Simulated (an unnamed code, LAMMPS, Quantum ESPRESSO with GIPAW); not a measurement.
# Si10S20: predicting 29Si and 33S parameters site by site

The model is a thiosilicate glass of 30 atoms, Si10S20, relaxed by DFT.

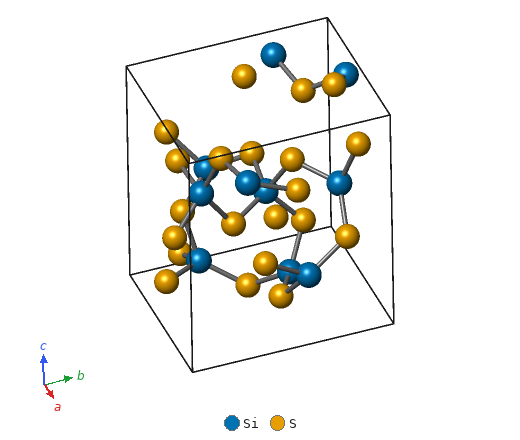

The relaxed model (silicon blue, sulfur orange). Bonds to atoms that aren't drawn are left out. Some periodic images of atoms are drawn too.

```csv
atom,surroundings,further,mean bond (Å),bridge angle (°)
Si1,Q4,next 4 Si,2.143,114
Si2,Q4,next 4 Si,2.140,113
Si3,Q4,next 4 Si,2.134,117
Si4,Q4,next 4 Si,2.140,113
Si5,Q4,next 4 Si,2.136,109
Si6,Q4,next 4 Si,2.155,119
Si7,Q4,next 4 Si,2.143,115
Si8,Q4,next 4 Si,2.165,115
Si9,Q4,next 4 Si,2.147,115
Si10,Q4,next 4 Si,2.155,119
S11,bridging Si-S-Si,-,2.121,110
S12,bridging Si-S-Si,-,2.157,109
S13,bridging Si-S-Si,-,2.158,115
S14,bridging Si-S-Si,-,2.173,122
S15,bridging Si-S-Si,-,2.141,117
S16,bridging Si-S-Si,-,2.148,119
S17,bridging Si-S-Si,-,2.137,120
S18,bridging Si-S-Si,-,2.154,104
S19,bridging Si-S-Si,-,2.148,112
S20,bridging Si-S-Si,-,2.135,110
S21,bridging Si-S-Si,-,2.133,122
S22,bridging Si-S-Si,-,2.133,115
S23,bridging Si-S-Si,-,2.148,118
S24,bridging Si-S-Si,-,2.133,108
S25,bridging Si-S-Si,-,2.152,107
S26,bridging Si-S-Si,-,2.155,114
S27,bridging Si-S-Si,-,2.136,116
S28,bridging Si-S-Si,-,2.141,121
S29,bridging Si-S-Si,-,2.175,126
S30,bridging Si-S-Si,-,2.139,113
```

**Question.** What NMR parameters does DFT with PBE give for these sites (GIPAW shieldings, PAW field gradients)?

σ_iso holds no macroscopic shape term. C_Q is for 33S.

```csv
atom,σ_iso (ppm),span (ppm),C_Q (MHz),η_Q
Si1,315.4,109.3,-,-
Si2,320.7,73.7,-,-
Si3,322.2,51.8,-,-
Si4,319.8,46.4,-,-
Si5,315.0,77.6,-,-
Si6,309.9,57.0,-,-
Si7,311.2,90.5,-,-
Si8,304.9,103.0,-,-
Si9,310.2,40.5,-,-
Si10,307.9,98.1,-,-
S11,416.1,158.3,22.8,0.66
S12,428.7,106.7,24.9,0.75
S13,414.3,155.9,25.1,0.79
S14,413.6,99.7,26.0,0.94
S15,386.4,125.3,25.4,0.72
S16,439.6,114.9,24.6,0.77
S17,371.5,144.1,22.7,0.92
S18,376.5,124.2,24.1,0.78
S19,367.0,131.0,25.2,0.76
S20,433.8,100.2,24.1,0.75
S21,367.1,159.4,24.0,0.78
S22,420.9,146.5,22.9,0.86
S23,409.7,212.9,23.3,0.90
S24,416.4,183.9,24.0,0.76
S25,361.1,165.0,24.5,0.78
S26,438.6,154.4,23.8,0.90
S27,388.4,177.8,22.9,0.83
S28,376.1,231.0,23.6,0.85
S29,424.6,237.4,24.8,0.96
S30,433.8,224.0,23.4,0.68
```

Over the 10 sites of class Q4, σ_iso falls with the mean bond length, by 5.3 ppm for each 0.01 Å (correlation -0.87). A cell this small, quenched at 10 K/ps, samples local units but gives no reliable shares of them. The network was inherited from an oxide model and only relaxed after the swap, so homopolar bonds and edge-sharing tetrahedra are likely too rare. The k mesh (2×2×2, shifted) is coarse and was not converged for this cell.

Simulated data, not a measurement (program: the unnamed code and Quantum ESPRESSO with GIPAW).

Wall times in the study that this comes from, which may hold more runs than are used here (PBE, SiS2, 30 atoms, k-mesh 2×2×2), on shared hosts:

| program | run | cutoff | hardware | wall time |
| --- | --- | --- | --- | --- |
| unnamed code | SCF and fields at the nuclei | 420 eV | 4 threads of Arm Neoverse V1 | 18 s |

Each time is that of one step. Some steps read the files of earlier runs, which need not all be listed here.

[Logs are printed without paths, hosts, clocks, repeated set-up lines and the standing remarks that a program may print on its own settings, such as how far it seeks lower states.]

[Hosts, paths, dates, database ids (printed as entryN), source tags and the programs' standing remarks are cut or masked in the printed files.]

[Where a shifted k mesh is named, it is that of the shielding runs; field gradients and relaxations by the unnamed code can have run on the unshifted mesh.]

[This study's Quantum ESPRESSO runs used a patched development version (8.0dev).]
